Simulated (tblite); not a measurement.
Run report: C₄H₁₀O₂Si₃, geometry relaxation (part 1 of 2)

The run: geometry relaxation of C₄H₁₀O₂Si₃. Method and program: GFN2-xTB geometry optimisation, gas phase (tblite 0.8.0).

It belongs to a series of runs on one base structure; here: H on C replaced by COCH3.

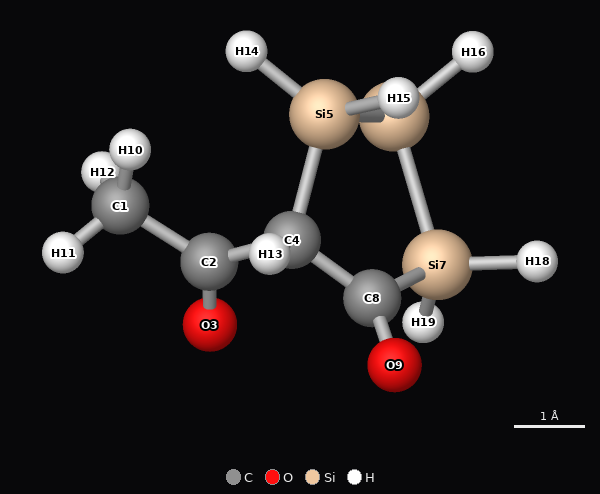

**Figure 1.** The structure as given in the input (ball-and-stick view, seen at a tilt; atoms are numbered from 1 in the order of the input). Bond lengths as drawn: C–C 1.45 to 1.52 Å, C–H 1.10 to 1.13 Å, C–O 1.22 to 1.24 Å, C–Si 1.83 to 1.86 Å, H–Si 1.44 to 1.49 Å and Si–Si 2.24 to 2.25 Å.

**The input**
```
{"job": {"kind": "relax", "xc": "GFN2-xTB", "basis": "xTB"}, "charge": 0, "multiplicity": 1}
C      2.312500    -1.015800    -0.648300
C      1.263500     0.062900    -0.892400
O      0.995300     0.368400    -2.044000
C      0.609600     0.721100     0.263900
Si    -0.091000    -0.473400     1.512400
Si    -1.939100    -0.990900     0.331900
Si    -1.981800     1.052500    -0.591900
C     -0.363400     1.735100    -0.089500
O     -0.129300     2.947600    -0.072000
H      2.447000    -1.201800     0.457400
H      3.264400    -0.714300    -1.114500
H      1.976100    -1.958500    -1.136200
H      1.444500     1.250200     0.817400
H      0.759800    -1.605800     1.794500
H     -0.549600     0.265200     2.693600
H     -3.087600    -1.250900     1.201600
H     -1.678600    -2.041400    -0.638600
H     -3.012500     1.815000     0.161100
H     -2.249500     1.043900    -2.013700
```

The first line tells a small driver script what to run in tblite; the rest is the geometry in Å.

Machine: 1 CPU thread, shared host.

Launched with:
```bash
OMP_NUM_THREADS=1 python <driver script> task.json out
```

**Output**
```
step      E/eV     max force
  0    -731.79319    3.196
  1    -732.06466    3.277
  2    -732.20870    1.436
  3    -732.27342    0.622
  4    -732.34966    0.463
  5    -732.38634    0.610
  6    -732.42352    0.608
  7    -732.46033    0.505
  8    -732.50288    0.569
  9    -732.53296    0.581
 10    -732.56038    0.353
 11    -732.57618    0.297
 12    -732.58825    0.269
 13    -732.59743    0.238
 14    -732.60519    0.224
 15    -732.61314    0.239
 16    -732.62335    0.315
 17    -732.63719    0.407
 18    -732.65289    0.398
 19    -732.66752    0.337
 20    -732.68298    0.367
 21    -732.71008    0.602
 22    -732.75612    0.900
 23    -732.81392    1.017
 24    -732.86845    0.751
 25    -732.88410    1.815
 26    -732.92289    0.386
 27    -732.93864    0.229
 28    -732.94932    0.335
 29    -732.96456    0.510
 30    -732.97601    0.324
 31    -732.98527    0.214
 32    -732.99267    0.212
 33    -733.00102    0.185
 34    -733.00676    0.177
 35    -733.01077    0.182
 36    -733.01425    0.173
 37    -733.01803    0.142
 38    -733.02219    0.163
 39    -733.02605    0.127
 40    -733.02884    0.114
 41    -733.03092    0.113
 42    -733.03304    0.100
 43    -733.03557    0.161
 44    -733.03860    0.164
 45    -733.04222    0.188
 46    -733.04635    0.193
 47    -733.05079    0.173
 48    -733.05504    0.180
 49    -733.05812    0.140
 50    -733.05991    0.097
 51    -733.06139    0.104
 52    -733.06309    0.113
 53    -733.06501    0.145
 54    -733.06710    0.128
 55    -733.06917    0.109
 56    -733.07098    0.105
 57    -733.07241    0.097
 58    -733.07337    0.087
 59    -733.07398    0.089
 60    -733.07441    0.056
 61    -733.07480    0.070
 62    -733.07526    0.069
 63    -733.07589    0.101
 64    -733.07666    0.104
 65    -733.07745    0.072
 66    -733.07824    0.104
 67    -733.07907    0.105
 68    -733.07994    0.076
 69    -733.08074    0.075
 70    -733.08137    0.069
 71    -733.08193    0.073
 72    -733.08257    0.067
 73    -733.08330    0.062
 74    -733.08392    0.059
 75    -733.08430    0.044
 76    -733.08456    0.041
 77    -733.08487    0.046
 78    -733.08530    0.063
 79    -733.08577    0.064
 80    -733.08617    0.046
 81    -733.08645    0.045
 82    -733.08672    0.049
 83    -733.08708    0.071
 84    -733.08754    0.080
 85    -733.08797    0.048
 86    -733.08828    0.050
 87    -733.08858    0.048
 88    -733.08900    0.080
 89    -733.08962    0.100
 90    -733.09028    0.086
 91    -733.09073    0.052
 92    -733.09098    0.040
 93    -733.09120    0.050
 94    -733.09150    0.052
 95    -733.09196    0.053
 96    -733.09242    0.054
 97    -733.09279    0.050
 98    -733.09310    0.042
 99    -733.09331    0.031
100    -733.09341    0.026
101    -733.09347    0.021
102    -733.09352    0.017
103    -733.09359    0.023
104    -733.09369    0.027
105    -733.09377    0.022
106    -733.09385    0.017
107    -733.09394    0.023
108    -733.09403    0.026
109    -733.09411    0.029
110    -733.09418    0.023
111    -733.09426    0.020
112    -733.09437    0.030
113    -733.09451    0.035
114    -733.09468    0.029
115    -733.09482    0.019
116    -733.09491    0.019
117    -733.09497    0.025
118    -733.09503    0.027
119    -733.09509    0.022
120    -733.09518    0.026
121    -733.09529    0.033
122    -733.09541    0.033
123    -733.09557    0.035
124    -733.09576    0.029
125    -733.09593    0.021
126    -733.09604    0.017
127    -733.09611    0.018
128    -733.09617    0.024
129    -733.09625    0.030
130    -733.09637    0.030
131    -733.09658    0.028
132    -733.09666    0.027
133    -733.09678    0.020
134    -733.09685    0.025
135    -733.09692    0.023
136    -733.09698    0.020
137    -733.09704    0.021
138    -733.09709    0.021
139    -733.09713    0.016
140    -733.09717    0.014
141    -733.09720    0.012
142    -733.09723    0.009
```

**Trajectory as extended XYZ (Å, eV, eV/Å), 12 of the 143 frames kept, from step=0 to step=142**
```
19
Properties=species:S:1:pos:R:3:forces:R:3 step=0 energy=-731.79319
C     2.3125   -1.0158   -0.6483   -0.1260  -0.2450   0.9980
C     1.2635    0.0629   -0.8924    0.2350  -0.2230  -1.5250
O     0.9953    0.3684   -2.0440   -0.1400  -0.1900   0.7140
C     0.6096    0.7211    0.2639    2.8830   0.4450   1.3060
Si   -0.0910   -0.4734    1.5124   -0.6330  -0.8420   1.1120
Si   -1.9391   -0.9909    0.3319   -0.6930  -0.8870   0.0250
Si   -1.9818    1.0525   -0.5919   -2.7710   0.2430  -0.8610
C    -0.3634    1.7351   -0.0895    0.7900   2.9380  -0.5060
O    -0.1293    2.9476   -0.0720   -0.1570  -1.4560   0.2610
H     2.4470   -1.2018    0.4574    0.1080   0.1810  -1.2990
H     3.2644   -0.7143   -1.1145   -0.4420  -0.1350   0.2500
H     1.9761   -1.9585   -1.1362    0.2250   0.6990   0.3230
H     1.4445    1.2502    0.8174   -0.2390  -0.3570  -0.5060
H     0.7598   -1.6058    1.7945    0.4240  -0.0020   0.3240
H    -0.5496    0.2652    2.6936    0.4310   0.0290   0.0960
H    -3.0876   -1.2509    1.2016   -0.0140  -0.2760  -0.1540
H    -1.6786   -2.0414   -0.6386   -0.1880  -0.3190  -0.0070
H    -3.0125    1.8150    0.1611    0.2300   0.1120  -0.3300
H    -2.2495    1.0439   -2.0137    0.0780   0.2860  -0.2210
19
Properties=species:S:1:pos:R:3:forces:R:3 step=13 energy=-732.59743
C     2.3290   -0.9848   -0.6460   -0.0280  -0.0120   0.0520
C     1.2503    0.0427   -0.8776   -0.1500   0.0660   0.0160
O     0.8201    0.2811   -1.9850   -0.1090  -0.1790  -0.1130
C     0.7068    0.7202    0.3351    0.0350   0.2030   0.0940
Si   -0.1316   -0.5472    1.5464    0.0990   0.0430   0.0940
Si   -2.0209   -1.0223    0.2818    0.0000  -0.0720   0.0280
Si   -2.0757    1.0859   -0.6809    0.0770   0.0520  -0.0990
C    -0.3387    1.7418   -0.0853    0.0020  -0.1150  -0.0500
O    -0.1411    2.9312   -0.0181    0.0590   0.0080   0.1090
H     2.5137   -1.1589    0.4078    0.0510   0.0530   0.0020
H     3.2569   -0.6989   -1.1305    0.0300   0.1240  -0.0950
H     1.9922   -1.9050   -1.1142    0.0330  -0.1360  -0.0360
H     1.5517    1.2345    0.8176   -0.1750  -0.1310   0.0400
H     0.8787   -1.5187    1.9752    0.0560  -0.0660  -0.0510
H    -0.3336    0.2376    2.7685   -0.0650   0.0540   0.0520
H    -3.1448   -1.4594    1.1174   -0.0500   0.0510   0.0480
H    -1.8282   -2.1859   -0.5898    0.0600  -0.0130  -0.0750
H    -3.0290    1.9771   -0.0112   -0.0290   0.0550  -0.0040
H    -2.2657    1.2384   -2.1187    0.1050   0.0130  -0.0110
19
Properties=species:S:1:pos:R:3:forces:R:3 step=26 energy=-732.92289
C     2.3183   -0.8934   -0.7205    0.1530   0.0190   0.0090
C     0.9951   -0.1636   -0.7682    0.1940  -0.2010  -0.1000
O     0.2174   -0.3092   -1.6972   -0.3080  -0.0830  -0.0440
C     0.6719    0.6732    0.3881    0.0690  -0.2600  -0.1610
Si   -0.1894   -0.5865    1.6204    0.1320   0.1930  -0.1260
Si   -2.0217   -0.9593    0.2372    0.0340   0.0080  -0.0120
Si   -1.9581    1.1141   -0.8160    0.0210   0.1080   0.1580
C    -0.3320    1.7135    0.0294    0.1920   0.3330   0.0390
O    -0.1340    2.8789    0.2993   -0.1300   0.0690   0.0420
H     2.6924   -0.9142    0.2973    0.0980   0.0240   0.0510
H     3.0593   -0.3933   -1.3501   -0.1800   0.0110   0.0340
H     2.2251   -1.9200   -1.0801   -0.1490   0.1760  -0.0740
H     1.5739    1.0841    0.8237    0.1070   0.1850   0.2190
H     0.9485   -1.4541    1.9364   -0.0110  -0.2190   0.0790
H    -0.3105    0.2322    2.8239   -0.0810   0.0410   0.1590
H    -3.1543   -1.3562    1.0773   -0.1610  -0.0270   0.0200
H    -1.7433   -2.1214   -0.6003   -0.0660  -0.1790  -0.0660
H    -2.9724    2.0497   -0.2593    0.0920  -0.1440  -0.1280
H    -1.8961    1.3347   -2.2488   -0.0060  -0.0560  -0.0980
19
Properties=species:S:1:pos:R:3:forces:R:3 step=39 energy=-733.02605
C     2.3254   -0.8549   -0.7687    0.0180  -0.0210   0.0250
C     0.9744   -0.1933   -0.7148    0.0310  -0.0210   0.0360
O     0.1016   -0.4548   -1.5359    0.0140   0.0990   0.0300
C     0.7166    0.7019    0.4105    0.0690   0.0430  -0.0980
Si   -0.1831   -0.5533    1.6306   -0.0570  -0.0830   0.0430
Si   -2.0061   -0.9701    0.2309   -0.0950  -0.0150  -0.0210
Si   -1.8827    1.1002   -0.8353    0.0650  -0.0970  -0.0070
C    -0.3000    1.7517    0.0726    0.0580  -0.0470  -0.0350
O    -0.1566    2.9024    0.4226   -0.0450  -0.0660  -0.0030
H     2.7855   -0.8808    0.2153    0.0250   0.0600  -0.0120
H     2.9720   -0.3002   -1.4470    0.0000   0.0180  -0.0040
H     2.2304   -1.8705   -1.1473   -0.0360   0.0330  -0.0830
H     1.6248    1.1253    0.8444   -0.0820  -0.0650   0.0290
H     0.8663   -1.5305    1.9614    0.0200   0.0100   0.0060
H    -0.3340    0.2362    2.8554    0.0070   0.0190   0.0300
H    -3.1988   -1.3023    1.0347    0.0190   0.0510   0.0190
H    -1.8278   -2.1860   -0.5761    0.0010   0.0360   0.0550
H    -2.9280    2.0298   -0.3805   -0.0610   0.0740  -0.0020
H    -1.7897    1.2586   -2.2801    0.0500  -0.0300  -0.0070
19
Properties=species:S:1:pos:R:3:forces:R:3 step=52 energy=-733.06309
C     2.3480   -0.7930   -0.8477    0.0320  -0.0250   0.0000
C     0.9837   -0.1950   -0.6723   -0.0010   0.0100  -0.0350
O     0.0844   -0.4664   -1.4662   -0.0480   0.0190  -0.0770
C     0.7188    0.6672    0.4633   -0.0490  -0.0750   0.0690
Si   -0.2332   -0.5794    1.6730    0.0060   0.0070   0.0100
Si   -2.0695   -0.9524    0.2694    0.0360   0.0590   0.0210
Si   -1.8121    1.0479   -0.8986   -0.0270   0.0400   0.0000
C    -0.3032    1.7034    0.1186    0.0180   0.0450  -0.0600
O    -0.2192    2.8407    0.5251   -0.0060  -0.0320   0.0340
H     2.8889   -0.8465    0.0906    0.0320   0.0400   0.0520
H     2.9113   -0.1810   -1.5510    0.0260   0.0390   0.0250
H     2.2501   -1.7855   -1.2804    0.0190  -0.0340  -0.0300
H     1.5997    1.0657    0.9611    0.0540   0.0330  -0.0670
H     0.8309   -1.5462    1.9915   -0.0130  -0.0330   0.0120
H    -0.3300    0.2351    2.8904   -0.0260  -0.0330   0.0150
H    -3.2736   -1.1737    1.0869   -0.0310   0.0070   0.0330
H    -1.9159   -2.2187   -0.4569   -0.0250  -0.0130   0.0170
H    -2.8566    2.0458   -0.5649    0.0290  -0.0520  -0.0420
H    -1.6123    1.1412   -2.3395   -0.0260  -0.0020   0.0210
19
Properties=species:S:1:pos:R:3:forces:R:3 step=65 energy=-733.07745
C     2.3752   -0.7606   -0.8780    0.0110   0.0240   0.0130
C     0.9939   -0.1985   -0.6955    0.0000  -0.0480   0.0540
O     0.0960   -0.4539   -1.4955    0.0330  -0.0340  -0.0240
C     0.7209    0.6309    0.4667   -0.0140   0.0030   0.0040
Si   -0.2381   -0.5890    1.6912   -0.0090  -0.0360   0.0040
Si   -2.0944   -0.9200    0.3125   -0.0440  -0.0420   0.0140
Si   -1.7926    1.0249   -0.9320    0.0440   0.0050   0.0050
C    -0.3064    1.6714    0.1278    0.0510   0.0430  -0.0170
O    -0.2424    2.7904    0.5835   -0.0290   0.0010  -0.0010
H     2.9061   -0.8135    0.0682   -0.0010  -0.0230   0.0000
H     2.9291   -0.1055   -1.5503    0.0080   0.0090  -0.0010
H     2.3203   -1.7444   -1.3411   -0.0020   0.0400   0.0100
H     1.6084    1.0367    0.9522   -0.0310   0.0030  -0.0370
H     0.7910   -1.5924    2.0115    0.0090  -0.0030  -0.0180
H    -0.3492    0.1974    2.9253    0.0220   0.0110  -0.0230
H    -3.3046   -1.0709    1.1411    0.0040   0.0230   0.0060
H    -1.9988   -2.2179   -0.3680   -0.0140  -0.0060  -0.0040
H    -2.8356    2.0329   -0.6546   -0.0310   0.0300   0.0250
H    -1.5886    1.0911   -2.3722   -0.0040   0.0000  -0.0080
```

The GFN2-xTB geometry optimisation behind this (19 atoms in its input) took 1.6 s on one thread of Arm Neoverse V1, with a peak memory of 0.18 GiB. The machine was shared, so the time is rough.
